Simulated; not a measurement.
# Ga2B3As5: from a guess to a relaxed structure, part 2 of 3

Aim: relax a trial structure of Ga2B3As5 and see where it ends.

DFT PBE, scalar-relativistic, plane waves, PAW.

## 3. A loose first relaxation

Input file input.yaml:

```yaml
crystal:
  lattice:
    - [-1.85178265, 1.85178265, 13.0940807]
    - [1.85178265, -1.85178265, 13.0940807]
    - [1.85178265, 1.85178265, -13.0940807]
  atoms:
    - { symbol: Ga, position: [0.6, 0.6, 0.0] }
    - { symbol: Ga, position: [0.4, 0.4, 0.0] }
    - { symbol: B, position: [0.0, 0.0, 0.0] }
    - { symbol: B, position: [0.8, 0.8, 0.0] }
    - { symbol: B, position: [0.2, 0.2, 0.0] }
    - { symbol: As, position: [0.05, 0.55, 0.5] }
    - { symbol: As, position: [0.45, 0.95, 0.5] }
    - { symbol: As, position: [0.85, 0.35, 0.5] }
    - { symbol: As, position: [0.25, 0.75, 0.5] }
    - { symbol: As, position: [0.65, 0.15, 0.5] }
basis:
  ecutwfc: 420
kpoints:
  mp_grid: { grid: [6, 6, 6] }
hamiltonian:
  xc: pbe
scf:
  occupations: { method: gaussian, width: 0.1 }
  lower_state_search: "off"
output:
  forces: true
  stress: true
  eigenvalues: true
relax:
  adjacent_minimum: "off"
  f_tol: 0.04
  max_steps: 70
  cell: { stress_tol: 0.4 }
```

The run is started by

```sh
> dft run input.yaml --threads 4 --pin off --max-ram 8192MiB --backend cpu --events-out ev --progress --plain --runs-dir out
```

Output:

```text
Warning: RAYON_NUM_THREADS=4 ignored (pool sized by the plan → 4); use --threads N
basis.fft_grid_basis auto: the FFT boxes are laid along the combinations [[1, 0, 1], [0, 1, 1], [0, 0, 1]] of the cell's own vectors, 3.704, 3.704 and 13.353 Å long. The dense box has 25×25×90 points. Along the cell's own vectors, as sized, it would have 90×90×90, 12.96 times as many. Of the 8 symmetry operations that the crystal satisfies within crystal.symmetry.tolerance (time reversal apart; of a slab, those that keep its plane) the dense box along the cell's own vectors carries 8, and the one as laid loses 6 of those. basis.fft_grid_basis: typed keeps the cell's own vectors: state it where this run's energies or levels are differenced outside the engine with another run's, or held beside a run that keeps those vectors.
Engine: dft, x86_64-unknown-linux-gnu
Pseudopotentials: kind: paw
Pseudopotential: Ga, paw, valence charge 13, recommended cutoff 420 eV (normal), Ga.paw
Pseudopotential: B, paw, valence charge 3, recommended cutoff 420 eV (normal), B.paw
Pseudopotential: As, paw, valence charge 15, recommended cutoff 420 eV (normal), As.paw
Functional definition: PBE
  parameter kappa = 0.804
  parameter beta = 0.06672455060314922
  exchange = pbe_x(kappa = kappa, mu = beta*pi^2/3)
  correlation = pbe_c(beta = beta)
Crystal: 10 atoms, lattice volume = 179.604 Å³
Basis set: ecut = 420 eV, 3511 PW (Γ), FFT grids on a1+a3, a2+a3, a3, exchange–correlation on 50×50×180 points (8 copies of the dense FFT grid, shifted against one another)
Bands: 66, of which v1, the nominal top of the filled ones, is band 55 counted from 1 (54 counted from 0)
Symmetry: 8 space group operations
Space group: I-4m2 (ITA 119), of the structure as read, at distance tolerance 5.6e-5 Å
k-points: 30 of 216 (time reversal used)
Non-local potential: Ga, projectors of the file, l = 0: 2, l = 1: 2, l = 2: 3, l = 3: 1
Non-local potential: B, projectors of the file, l = 0: 2, l = 1: 2, l = 2: 1
Non-local potential: As, projectors of the file, l = 0: 2, l = 1: 2, l = 2: 3, l = 3: 1
PAW form: soft (Blöchl's): semilocal exchange-correlation on the pseudo side does not see the compensation charge
PAW one-centre angular grid: Ga, 590 points (default); XC on 64 Gauss nodes
PAW one-centre angular grid: B, 110 points (default); XC on 64 Gauss nodes
PAW one-centre angular grid: As, 590 points (default); XC on 64 Gauss nodes
Initial density: superposition of atomic densities (neutral atoms: chi_scale 0, normalization atom), corrected by the library's trained network
Initial wavefunctions: pseudopotential atomic-orbital guess
Functional: x = pbe(κ = 0.804, μ = 0.2195149727645171), c = pbe(β = 0.06672455060314922)
SCF iter   1: F=—  HF=-32312.274688 eV  |F-HF|=—  |Δ(HF+E_count)|=         —  Δρ=1.54e-3  dr2=9.28e-3  ethr=1.77e-3  ⟨swp⟩=5.7  Hψ=7430  notcnv=0
preconditioner: auto → Resta (q_TF=auto, 2.514 Å⁻¹)  ε∞=4.0  [insulator: Δε(μ)=1.023 eV  Ē_g=12.433 eV  σ=0.100 eV  W_gap=1.00  n_scr=54 (ndim 8)  ℏωp=21.5 eV  f_vac=0.025  D(μ)=0.00/eV (n_scr^D=0)  ε∞_Penn≈4.0]
SCF iter   2: F=—  HF=-32312.271831 eV  |F-HF|=—  |Δ(HF+E_count)|=   2.86e-3  Δρ=8.01e-4  dr2=2.03e-3  ethr=8.43e-6  ⟨swp⟩=2.4  Hψ=3492  notcnv=0  defer=1
SCF iter   3: F=—  HF=-32312.271794 eV  |F-HF|=—  |Δ(HF+E_count)|=   3.76e-5  Δρ=3.22e-4  dr2=1.99e-4  ethr=1.85e-6  ⟨swp⟩=2.0  Hψ=2734  notcnv=0  defer=1
SCF iter   4: F=—  HF=-32312.271706 eV  |F-HF|=—  |Δ(HF+E_count)|=   8.71e-5  Δρ=1.31e-4  dr2=4.88e-5  ethr=1.80e-7  ⟨swp⟩=2.0  Hψ=3333  notcnv=0  defer=1
SCF iter   5: F=—  HF=-32312.271751 eV  |F-HF|=—  |Δ(HF+E_count)|=   4.41e-5  Δρ=4.57e-5  dr2=5.54e-6  ethr=4.44e-8  ⟨swp⟩=2.0  Hψ=3334  notcnv=0  defer=1
SCF iter   6: F=—  HF=-32312.271748 eV  |F-HF|=—  |Δ(HF+E_count)|=   2.22e-6  Δρ=2.42e-5  dr2=1.17e-6  ethr=5.04e-9  ⟨swp⟩=2.0  Hψ=3347  notcnv=0  defer=1
SCF iter   7: F=—  HF=-32312.271749 eV  |F-HF|=—  |Δ(HF+E_count)|=   9.65e-7  Δρ=7.84e-6  dr2=1.30e-7  ethr=1.07e-9  ⟨swp⟩=2.0  Hψ=2734  notcnv=0  defer=1
SCF iter   8: F=-32312.271750 eV  HF=-32312.271750 eV  |F-HF|=1.72e-9  |Δ(HF+E_count)|=   2.10e-7  Δρ=2.91e-6  dr2=3.67e-8  ethr=9.09e-11  ⟨swp⟩=8.5  Hψ=7599  notcnv=0
SCF 1 converged in 8 iterations: F = -32312.271750 eV  dr2 = 3.67e-8
relax step   1: F+E_penalty+E_count = -32312.27174952 eV  Δ(F+E_penalty+E_count) = +0.000e0 eV  max|allowed force component| = 3.812e0 eV/Å  Δτ_max = 0.0000 Å  P = +1.179 GPa  Ω = 179.604 Å³  (8 SCF iters, dr2 threshold 1.00e-7 eV, accepted)
Crystal: 10 atoms, lattice volume = 175.902 Å³
Basis set: ecut = 420 eV, 3479 PW (Γ), FFT grids on a1+a3, a2+a3, a3, exchange–correlation on 50×50×180 points (8 copies of the dense FFT grid, shifted against one another)
Initial density: handed on by an earlier stage of this run
Initial wavefunctions: those handed on with the density
iter 1 solved again at ethr=1.62e-4 eV; its pass at ethr=3.10e-3 eV (dr2=1.79e-1 eV) is discarded
SCF iter   1: F=—  HF=-32313.984275 eV  |F-HF|=—  |Δ(HF+E_count)|=         —  Δρ=1.18e-2  dr2=1.79e-1  ethr=1.62e-4  ⟨swp⟩=1.0  Hψ=9982  notcnv=0
preconditioner: auto → Resta (q_TF=auto, 2.523 Å⁻¹)  ε∞=4.0  [insulator: Δε(μ)=0.631 eV  Ē_g=12.422 eV  σ=0.100 eV  W_gap=1.00  n_scr=54 (ndim 8)  ℏωp=21.7 eV  f_vac=0.020  D(μ)=0.00/eV (n_scr^D=0)  ε∞_Penn≈4.0]
SCF iter   2: F=—  HF=-32313.956989 eV  |F-HF|=—  |Δ(HF+E_count)|=   2.73e-2  Δρ=6.00e-3  dr2=4.08e-2  ethr=1.62e-4  ⟨swp⟩=2.0  Hψ=2548  notcnv=0
SCF iter   3: F=—  HF=-32313.954532 eV  |F-HF|=—  |Δ(HF+E_count)|=   2.46e-3  Δρ=1.40e-3  dr2=2.76e-3  ethr=3.71e-5  ⟨swp⟩=2.6  Hψ=3140  notcnv=0
SCF iter   4: F=—  HF=-32313.955042 eV  |F-HF|=—  |Δ(HF+E_count)|=   5.10e-4  Δρ=3.38e-4  dr2=2.79e-4  ethr=2.51e-6  ⟨swp⟩=2.0  Hψ=3630  notcnv=0
SCF iter   5: F=—  HF=-32313.955021 eV  |F-HF|=—  |Δ(HF+E_count)|=   2.09e-5  Δρ=1.45e-4  dr2=4.63e-5  ethr=2.53e-7  ⟨swp⟩=2.0  Hψ=3630  notcnv=0
SCF iter   6: F=—  HF=-32313.955055 eV  |F-HF|=—  |Δ(HF+E_count)|=   3.40e-5  Δρ=5.40e-5  dr2=5.17e-6  ethr=4.21e-8  ⟨swp⟩=2.0  Hψ=2880  notcnv=0
SCF iter   7: F=—  HF=-32313.955057 eV  |F-HF|=—  |Δ(HF+E_count)|=   1.97e-6  Δρ=3.19e-5  dr2=1.35e-6  ethr=9.09e-10  ⟨swp⟩=7.3  Hψ=9309  notcnv=0
SCF iter   8: F=-32313.955058 eV  HF=-32313.955058 eV  |F-HF|=1.47e-7  |Δ(HF+E_count)|=   8.62e-7  Δρ=8.89e-6  dr2=2.00e-7  ethr=9.09e-10  ⟨swp⟩=5.0  Hψ=7438  notcnv=0
SCF 2 converged in 8 iterations: F = -32313.955058 eV  dr2 = 2.00e-7
relax step   2: F+E_penalty+E_count = -32313.95505788 eV  Δ(F+E_penalty+E_count) = -1.683e0 eV  max|allowed force component| = 1.055e0 eV/Å  Δτ_max = 0.1969 Å  P = -0.133 GPa  Ω = 175.902 Å³  energy of the carried Pulay correction = +1.412e-3 eV  (8 SCF iters, dr2 threshold 1.00e-6 eV, accepted)
Crystal: 10 atoms, lattice volume = 172.666 Å³
Basis set: ecut = 420 eV, 3325 PW (Γ), FFT grids on a1+a3, a2+a3, a3, exchange–correlation on 50×50×180 points (8 copies of the dense FFT grid, shifted against one another)
iter 1 solved again at ethr=1.57e-4 eV; its pass at ethr=3.10e-3 eV (dr2=1.73e-1 eV) is discarded
SCF iter   1: F=—  HF=-32314.169192 eV  |F-HF|=—  |Δ(HF+E_count)|=         —  Δρ=1.20e-2  dr2=1.75e-1  ethr=1.57e-4  ⟨swp⟩=1.4  Hψ=9290  notcnv=0
preconditioner: auto → Resta (q_TF=auto, 2.531 Å⁻¹)  ε∞=4.1  [insulator: Δε(μ)=0.343 eV  Ē_g=12.413 eV  σ=0.100 eV  W_gap=0.98  n_scr=54 (ndim 8)  ℏωp=21.9 eV  f_vac=0.020  D(μ)=0.02/eV (n_scr^D=0)  ε∞_Penn≈4.1]
SCF iter   2: F=—  HF=-32314.146992 eV  |F-HF|=—  |Δ(HF+E_count)|=   2.22e-2  Δρ=5.89e-3  dr2=3.66e-2  ethr=1.57e-4  ⟨swp⟩=2.2  Hψ=2588  notcnv=0
SCF iter   3: F=—  HF=-32314.146338 eV  |F-HF|=—  |Δ(HF+E_count)|=   6.54e-4  Δρ=1.95e-3  dr2=9.00e-3  ethr=3.32e-5  ⟨swp⟩=2.3  Hψ=2589  notcnv=0
SCF iter   4: F=—  HF=-32314.146223 eV  |F-HF|=—  |Δ(HF+E_count)|=   1.15e-4  Δρ=4.33e-4  dr2=6.63e-4  ethr=8.19e-6  ⟨swp⟩=1.4  Hψ=2143  notcnv=0
SCF iter   5: F=—  HF=-32314.146296 eV  |F-HF|=—  |Δ(HF+E_count)|=   7.24e-5  Δρ=1.57e-4  dr2=4.34e-5  ethr=6.03e-7  ⟨swp⟩=2.1  Hψ=3276  notcnv=0
SCF iter   6: F=—  HF=-32314.146324 eV  |F-HF|=—  |Δ(HF+E_count)|=   2.82e-5  Δρ=6.65e-5  dr2=7.14e-6  ethr=3.94e-8  ⟨swp⟩=2.0  Hψ=3534  notcnv=0
SCF iter   7: F=—  HF=-32314.146325 eV  |F-HF|=—  |Δ(HF+E_count)|=   1.20e-6  Δρ=2.64e-5  dr2=1.31e-6  ethr=6.49e-9  ⟨swp⟩=2.0  Hψ=3534  notcnv=0
SCF iter   8: F=-32314.146326 eV  HF=-32314.146326 eV  |F-HF|=2.08e-7  |Δ(HF+E_count)|=   1.49e-6  Δρ=1.18e-5  dr2=2.37e-7  ethr=9.09e-10  ⟨swp⟩=8.5  Hψ=9130  notcnv=0
SCF 3 converged in 8 iterations: F = -32314.146326 eV  dr2 = 2.37e-7
relax step   3: F+E_penalty+E_count = -32314.14632627 eV  Δ(F+E_penalty+E_count) = -1.913e-1 eV  max|allowed force component| = 3.261e-1 eV/Å  Δτ_max = 0.1668 Å  P = +0.810 GPa  Ω = 172.666 Å³  energy of the carried Pulay correction = +2.671e-3 eV  (8 SCF iters, dr2 threshold 1.00e-6 eV, accepted)
[... 12 lines left out ...]
relax step   4: F+E_penalty+E_count = -32314.20765329 eV  Δ(F+E_penalty+E_count) = -6.133e-2 eV  max|allowed force component| = 5.311e-2 eV/Å  Δτ_max = 0.0369 Å  P = -0.046 GPa  Ω = 174.518 Å³  energy of the carried Pulay correction = +1.948e-3 eV  (7 SCF iters, dr2 threshold 1.00e-6 eV, accepted)
[... 9 lines left out ...]
relax step   5: F+E_penalty+E_count = -32314.20835952 eV  Δ(F+E_penalty+E_count) = -7.062e-4 eV  max|allowed force component| = 9.074e-3 eV/Å  Δτ_max = 0.0046 Å  P = -0.001 GPa  Ω = 174.398 Å³  energy of the carried Pulay correction = +1.995e-3 eV  (5 SCF iters, dr2 threshold 1.76e-7 eV, accepted)
Basis set: ecut = 420 eV, 3377 PW (Γ), FFT grids on a1+a3, a2+a3, a3, exchange–correlation on 50×50×192 points (8 copies of the dense FFT grid, shifted against one another)
Initial wavefunctions: pseudopotential atomic-orbital guess (no wavefunctions were taken with the density)
iter 1 solved again at ethr=2.13e-7 eV; its pass at ethr=3.10e-3 eV (dr2=2.35e-4 eV) is discarded
SCF iter   1: F=—  HF=-32314.206299 eV  |F-HF|=—  |Δ(HF+E_count)|=         —  Δρ=1.26e-4  dr2=1.14e-6  ethr=2.13e-7  ⟨swp⟩=2.4  Hψ=11232  notcnv=0
preconditioner: auto → Resta (q_TF=auto, 2.527 Å⁻¹)  ε∞=4.1  [insulator: Δε(μ)=0.420 eV  Ē_g=12.395 eV  σ=0.100 eV  W_gap=1.00  n_scr=54 (ndim 8)  ℏωp=21.8 eV  f_vac=0.019  D(μ)=0.00/eV (n_scr^D=0)  ε∞_Penn≈4.1]
SCF iter   2: F=—  HF=-32314.206547 eV  |F-HF|=—  |Δ(HF+E_count)|=   2.49e-4  Δρ=6.67e-5  dr2=6.40e-7  ethr=1.04e-9  ⟨swp⟩=2.0  Hψ=3626  notcnv=0
SCF iter   3: F=—  HF=-32314.206634 eV  |F-HF|=—  |Δ(HF+E_count)|=   8.66e-5  Δρ=1.74e-5  dr2=3.66e-8  ethr=5.82e-10  ⟨swp⟩=2.0  Hψ=2878  notcnv=0
SCF iter   4: F=-32314.206641 eV  HF=-32314.206641 eV  |F-HF|=9.94e-9  |Δ(HF+E_count)|=   6.46e-6  Δρ=1.74e-6  dr2=3.99e-9  ethr=5.82e-12  ⟨swp⟩=4.0  Hψ=8411  notcnv=0
SCF 6 converged in 4 iterations: F = -32314.206641 eV  dr2 = 3.99e-9
relax step   6: F+E_penalty+E_count = -32314.20664055 eV  Δ(F+E_penalty+E_count) = +1.719e-3 eV  max|allowed force component| = 9.031e-3 eV/Å  Δτ_max = 0.0000 Å  P = -0.008 GPa  Ω = 174.398 Å³  stress off target by 1.56e-2 GPa  SCF on the basis re-selected at this cell (its energy is not comparable with the rows above)  (4 SCF iters)
basis re-selected at this cell: Δ(F+E_penalty+E_count) = +1.719e-3 eV, ΔP = -0.007 GPa vs the last step (what re-selecting the basis moved, of the pressure what is left beyond the Pulay correction that the steps carried, after the strain that the cell walked since its last selection, with what the two solves' SCF thresholds leave and, on support functions, any second-order correction that the steps lacked; it is no measure of the basis error at this ecutwfc). The dense FFT grid was sized anew with the basis: this SCF ran on 25×25×96 points, the steps before it on 25×25×90, so part of this shift can come from that change (see relax.cell in the input reference). This SCF's stress stands 1.56e-2 GPa from its target on what of the cell is left free (relax.cell.stress_tol is 4.00e-1 GPa) and its largest allowed force component is 9.03e-3 eV/Å (relax.f_tol is 4.00e-2 eV/Å): within both
SCF converged after 4 iterations
Free energy (F): -32314.206641 eV
Harris-Foulkes:  -32314.206641 eV  (|F-HF|=9.94e-9)
Internal energy: -32314.206622 eV  (E = F + TS)
E sigma→0 (E₀):  -32314.206631 eV
Entropy (-TS):   -0.000019 eV (-0.002 meV/atom)
Fermi energy:    10.119269 eV
--- Per-component energies (eV) ---
  E_band       = -1266.399352
  E_kinetic    = 885.218285
  E_local      = -12996.787155  (includes V_loc(G=0)·N_el)
  E_nonlocal   = -2466.335658
  E_hartree    = 6805.197107
  E_xc         = -628.240147
  E_vxc        = -624.043327  (∫ρ·V_xc dr)
  E_paw        = -13392.188450  (= ΣΔE_a)
  E_vpaw       = 325.149911  (= ΣTr[D̂ρ^β])
  E_aug_tail   = -0.000224  (compensation charges beyond the density's cutoff)
  E_ewald      = -10521.070379
  E_smearing   = -0.000019  (= −TS)
  E_closure    = 0.000000  (closes the sum)
  Σ components = -32314.206641   (vs F -32314.206641, Δ=0.00e0)
--- Forces (eV/Å), atoms counted from 1 ---
  atom   1  Ga     0.00000000     0.00000000     0.00203287
  atom   2  Ga     0.00000000     0.00000000    -0.00203287
  atom   3  B      0.00000000     0.00000000     0.00000000
  atom   4  B      0.00000000     0.00000000     0.00903077
  atom   5  B      0.00000000    -0.00000000    -0.00903077
  atom   6  As    -0.00000000     0.00000000     0.00776288
  atom   7  As    -0.00000000     0.00000000    -0.00776288
  atom   8  As    -0.00000000     0.00000000    -0.00326304
  atom   9  As    -0.00000000    -0.00000000     0.00000000
  atom  10  As    -0.00000000    -0.00000000     0.00326304
  max |Σ_I F_I| component: 9.22e-18 eV/Å
--- Stress (GPa, compression-positive) ---
       -0.015612       0.000000      -0.000000
        0.000000      -0.015612       0.000000
       -0.000000       0.000000       0.008123
  P = ⅓ Tr σ = -0.0077 GPa (-0.077 kbar)
--- Band table (eV; the first three rows and the last of 30) ---
  k-point 0: bands = ["-26.3375", "-26.3375", "-26.3351", "-26.3290", "-26.3132", "-26.0013", "-26.0013", "-26.0001", "-26.0001", "-25.9981", "-25.9980", "-25.9969", "-25.9953", "-25.9869", "-25.9869", "-25.9854", "-25.9854", "-25.9749", "-25.9748", "-25.9740", "-25.9727", "-25.9673", "-25.9673", "-25.9663", "-25.9634", "-5.4366", "-5.4164", "-5.2829", "-5.2829", "-5.2823", "-5.2823", "-5.2573", "-5.2411", "-5.2373", "-5.2373", "-4.6333", "-4.0669", "-3.5253", "-1.9276", "-1.7912", "2.5103", "2.5994", "5.7262", "5.7262", "6.1413", "6.1427", "6.2319", "6.2319", "7.2549", "7.2549", "8.8764", "8.8764", "9.3109", "9.9162", "9.9162", "10.3363", "10.5188", "10.8194", "11.0206", "11.5511", "11.7837", "12.6339", "12.8317", "12.8317", "13.3350", "13.6926"]
  k-point 1: bands = ["-26.3377", "-26.3377", "-26.3344", "-26.3270", "-26.3138", "-26.0016", "-26.0016", "-26.0013", "-25.9991", "-25.9969", "-25.9968", "-25.9956", "-25.9943", "-25.9872", "-25.9872", "-25.9868", "-25.9852", "-25.9735", "-25.9734", "-25.9725", "-25.9713", "-25.9678", "-25.9678", "-25.9664", "-25.9642", "-5.4154", "-5.3994", "-5.3210", "-5.3149", "-5.2917", "-5.2902", "-5.2479", "-5.2477", "-5.2404", "-5.2334", "-4.1215", "-3.5745", "-3.0519", "-1.6523", "-1.5807", "2.4187", "2.4644", "4.3463", "4.4296", "5.1911", "5.2752", "5.5808", "5.6687", "6.7139", "6.7514", "7.4335", "8.0769", "8.3175", "8.5073", "8.9382", "11.7371", "12.1136", "12.2416", "12.6768", "12.8130", "12.8722", "13.1251", "13.6404", "13.7040", "14.2424", "14.4354"]
  k-point 2: bands = ["-26.3382", "-26.3382", "-26.3331", "-26.3229", "-26.3151", "-26.0039", "-26.0020", "-26.0019", "-25.9969", "-25.9946", "-25.9945", "-25.9931", "-25.9926", "-25.9894", "-25.9878", "-25.9875", "-25.9844", "-25.9705", "-25.9705", "-25.9695", "-25.9691", "-25.9690", "-25.9688", "-25.9665", "-25.9658", "-5.3919", "-5.3842", "-5.3661", "-5.3654", "-5.2722", "-5.2719", "-5.2718", "-5.2717", "-5.2219", "-5.2194", "-2.7180", "-2.2598", "-1.8664", "-1.3164", "-1.2057", "1.8843", "2.1477", "2.7546", "3.2055", "3.8081", "4.4723", "4.6256", "5.1842", "5.2349", "6.1253", "6.4628", "6.5993", "6.8212", "7.0246", "7.2367", "10.7947", "11.2991", "11.6516", "12.5629", "12.9616", "13.4024", "13.5818", "13.9912", "14.6420", "14.8536", "15.0354"]
  k-point 29: bands = ["-26.3375", "-26.3375", "-26.3351", "-26.3290", "-26.3132", "-26.0013", "-26.0013", "-26.0001", "-26.0001", "-25.9981", "-25.9980", "-25.9969", "-25.9953", "-25.9869", "-25.9869", "-25.9854", "-25.9854", "-25.9749", "-25.9749", "-25.9740", "-25.9727", "-25.9673", "-25.9673", "-25.9663", "-25.9634", "-5.4312", "-5.4237", "-5.2829", "-5.2829", "-5.2823", "-5.2823", "-5.2508", "-5.2454", "-5.2373", "-5.2373", "-4.5798", "-4.2487", "-3.1485", "-2.6166", "-1.2514", "1.7003", "4.1623", "4.3160", "5.7100", "5.7100", "6.2869", "6.2869", "7.1589", "7.1589", "8.0049", "8.1001", "9.2428", "9.2428", "9.5160", "9.5160", "10.3539", "10.5793", "10.7243", "11.1051", "11.7220", "12.4136", "12.7480", "12.9712", "13.4806", "13.4806", "13.5662"]
--- Relaxed structure (5 steps of the walk, 5 accepted, 1 SCFs on fresh bases) ---
  F+E_penalty+E_count = -32314.20664055 eV   max|allowed force component| = 9.031e-3 eV/Å   (the final SCF, on the basis selected at the relaxed cell)
  cell:  # Å, volume = 174.3978 Å³
    - [-1.8134200086048673, 1.8134200086048673, 13.258185653073731]
    - [1.8134200086048673, -1.8134200086048673, 13.258185653073731]
    - [1.8134200086048673, 1.8134200086048673, -13.258185653073731]
  atoms:
    - { symbol: Ga, position: [0.6030918339817188, 0.6030918339817188, -3.085729755298834e-33] }
    - { symbol: Ga, position: [0.396908166018281, 0.396908166018281, -9.34525795885691e-34] }
    - { symbol: B, position: [1.3248150181148695e-19, 1.324815018114875e-19, 4.6931851716222745e-34] }
    - { symbol: B, position: [0.7939527427542873, 0.7939527427542873, -6.395557727595887e-33] }
    - { symbol: B, position: [0.2060472572457126, 0.2060472572457126, -3.2880451527127746e-34] }
    - { symbol: As, position: [0.043584140643041114, 0.5435841406430411, 0.4999999999999999] }
    - { symbol: As, position: [0.45641585935695883, 0.9564158593569587, 0.5] }
    - { symbol: As, position: [0.8374091845630769, 0.33740918456307695, 0.5] }
    - { symbol: As, position: [0.25, 0.7499999999999999, 0.5] }
    - { symbol: As, position: [0.6625908154369231, 0.16259081543692314, 0.4999999999999999] }
```

Wall time 2.3 min (4 threads of AMD EPYC (Zen 3), shared host); peak memory 0.74 GiB.

Step by step:

```csv
step,energy from step 1 (eV/cell),largest force component (eV/Å),pressure (GPa),volume (Å³)
1,0.0000,3.8115,1.18,179.60
2,-1.6833,1.0551,-0.13,175.90
3,-1.8746,0.3261,0.81,172.67
4,-1.9359,0.0531,-0.05,174.52
5,-1.9366,0.0091,0.00,174.40
6,-1.9349,0.0090,-0.01,174.40
```

Step 1 is the start. Step 6 repeats the geometry before it on a plane-wave basis chosen anew for that cell, so its energy need not be comparable with the rows above.

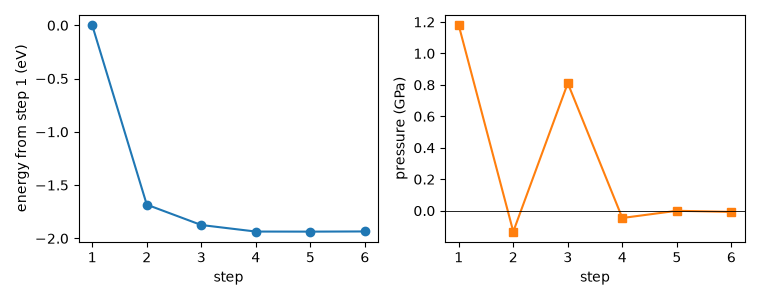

Energy and pressure along the relaxation.

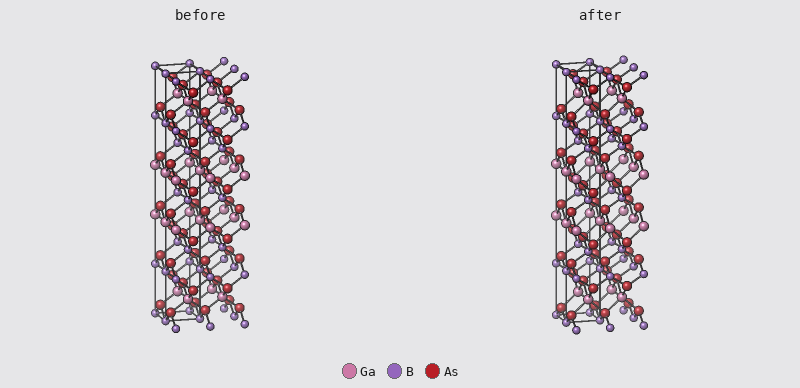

The structure before (left) and after (right) the relaxation, drawn at the same scale.

Lengths and angles in the start's conventional setting:

|  | before | after | change |
| --- | --- | --- | --- |
| a (Å) | 3.704 | 3.627 | -2.1 % |
| b (Å) | 3.704 | 3.627 | -2.1 % |
| c (Å) | 26.188 | 26.516 | +1.3 % |
| volume (Å³/atom) | 17.96 | 17.44 | -2.9 % |
| shortest distance (Å) | 2.268 | 2.149 | -5.3 % |
| space group (0.01 Å) | I-4m2 | I-4m2 | same |

The run keeps the 8 symmetry operations of the start, so it could not have lowered the symmetry.

[end of part 2 of 3]
